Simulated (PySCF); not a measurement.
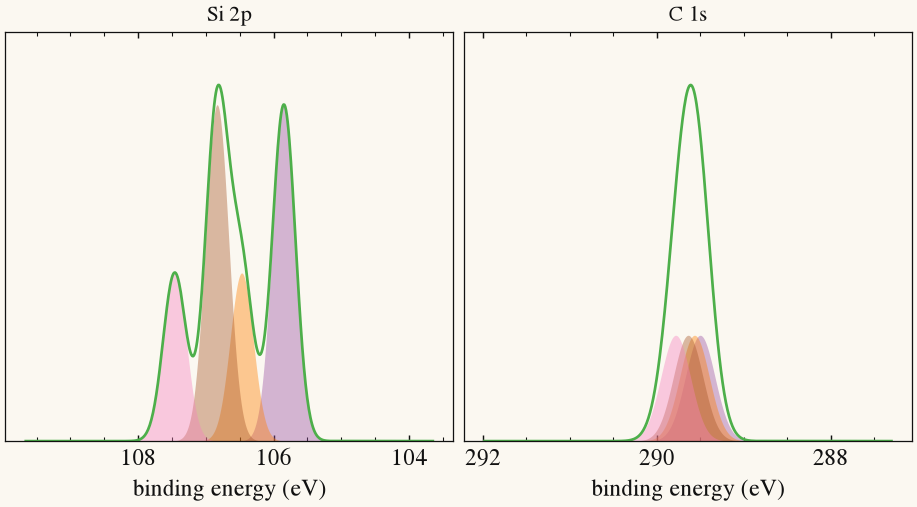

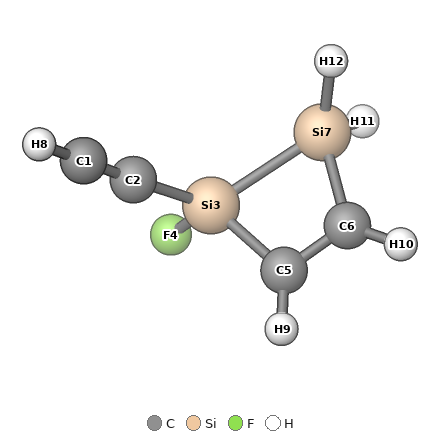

Simulated XPS of C₄H₅FSi₂, SMILES C#C[Si@]1(F)C=C[SiH2]1. Vertical core-electron binding energies by ΔSCF (PBE, pcX-2 on the ionised atom, pcseg-1 elsewhere, spin-free X2C; PySCF, at a PBE0-D3(BJ)/def2-SVP geometry (no frequency check)), gas phase, against the vacuum level. One atom of each kind was ionised; within a panel, areas follow the number of like atoms and 2j + 1 (2p levels are split by first-order spin-orbit coupling, an approximation), each panel is scaled alone, Gaussians of 0.4 eV full width. Only the regions named are shown. Lines closer than the width merge in the curve.

Assign the components.

```
   level  atoms  binding energy (eV)
Si 2p1/2    Si3                107.5
Si 2p3/2    Si3                106.8
Si 2p1/2    Si7                106.5
Si 2p3/2    Si7                105.8
    C 1s     C1                289.8
    C 1s     C6                289.6
    C 1s     C2                289.6
    C 1s     C5                289.5
```

How large is the chemical shift across the Si 2p region?

1.0 eV, from Si7 at 105.8 eV to Si3 at 106.8 eV.

Time and hardware: the PySCF run behind this (12 atoms in its input) needed 43 s of wall time on one thread of Arm Neoverse V2, with a peak memory of 0.71 GiB. The host was shared, so the time is rough.
